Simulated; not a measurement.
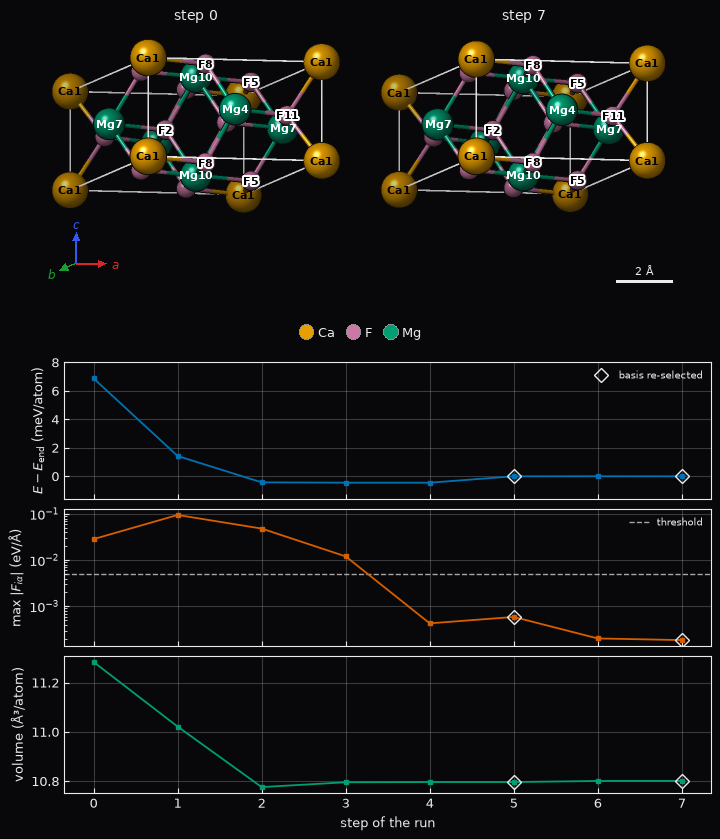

First and last geometry of a relaxation of a crystal of CaMg$_{3}$F$_{8}$ (built on the fluorite host type), with the history of the run. The picture is a ball-and-stick view of the cell of the calculation, seen from a free direction.

All numbers below come from DFT, r2SCAN, plane waves, PAW.

Input
```yaml
crystal:
  lattice:
    - [3.6070568842, -5.1519582766, 0.0]
    - [3.6070568842, 5.1519582766, 0.0]
    - [0.0, 0.0, 3.6433847411]
  atoms:
    - { symbol: Ca, position: [0.0, 0.0, 0.0] }
    - { symbol: F, position: [0.3789804014, 0.6210195986, 0.5] }
    - { symbol: F, position: [0.1378293284, 0.8621706716, 0.5] }
    - { symbol: Mg, position: [0.5, 0.0, 0.5] }
    - { symbol: F, position: [0.8665039647, 0.6084916283, 0.0] }
    - { symbol: F, position: [0.6084916283, 0.8665039647, 0.0] }
    - { symbol: Mg, position: [0.0, 0.5, 0.5] }
    - { symbol: F, position: [0.3915083717, 0.1334960353, 0.0] }
    - { symbol: F, position: [0.1334960353, 0.3915083717, 0.0] }
    - { symbol: Mg, position: [0.5, 0.5, 0.0] }
    - { symbol: F, position: [0.8621706716, 0.1378293284, 0.5] }
    - { symbol: F, position: [0.6210195986, 0.3789804014, 0.5] }
kpoints:
  mp_grid: { grid: [4, 4, 6] }
hamiltonian:
  xc: r2scan
scf:
  occupations: { method: fermi_dirac, width: 0.02 }
relax:
  f_tol: 0.005
  cell: {}
```

> What do the curves and the structures tell?

It converged. Over 5 accepted moves (7 points after the start) the energy falls by 6.9 meV per atom. Largest force component: 0.029 eV/Å at the start, 0.00019 eV/Å at the end. The pressure goes from −4.37 to 0.00 GPa. At 2 points the geometry stayed and the basis and grid were re-selected for the new cell (energy shift of 0.4 meV per atom at most each time). The largest moves relative to the cell, 0.007 Å, are those of F3 and F11. F3 goes along [1 −1 0]. Mg and Ca stay in place. The volume changes by −4.3 %, with a = b 6.289 → 6.201 Å (−1.4 %), c 3.643 → 3.588 Å (−1.5 %). Near-neighbour distances that change, for instance: F2–Mg10 2.208 → 2.173 Å, F5–Mg7 2.209 → 2.175 Å, F3–Mg4 2.142 → 2.108 Å, F5–Mg10 2.169 → 2.137 Å. The space group stays Cmmm (No. 65). The run took 11 s on 1 × NVIDIA H100 80GB HBM3 with 2 threads of AMD EPYC 7R13 Processor (Zen 3) (shared host), peak memory 1.3 GiB.

```
step  E − E(0), meV/atom  largest force component, eV/Å  pressure, GPa  volume, Å³/atom                      note
   0                0.00                         0.0286          -4.37           11.284                          
   1               -5.45                         0.0954          -2.11           11.022                          
   2               -7.30                         0.0484           0.20           10.776                          
   3               -7.33                         0.0121           0.01           10.796                          
   4               -7.33                         0.0004           0.00           10.797                          
   5               -6.88                         0.0006           0.05           10.797  same geometry, new basis
   6               -6.87                         0.0002           0.00           10.801                          
   7               -6.88                         0.0002           0.00           10.801  same geometry, new basis
```
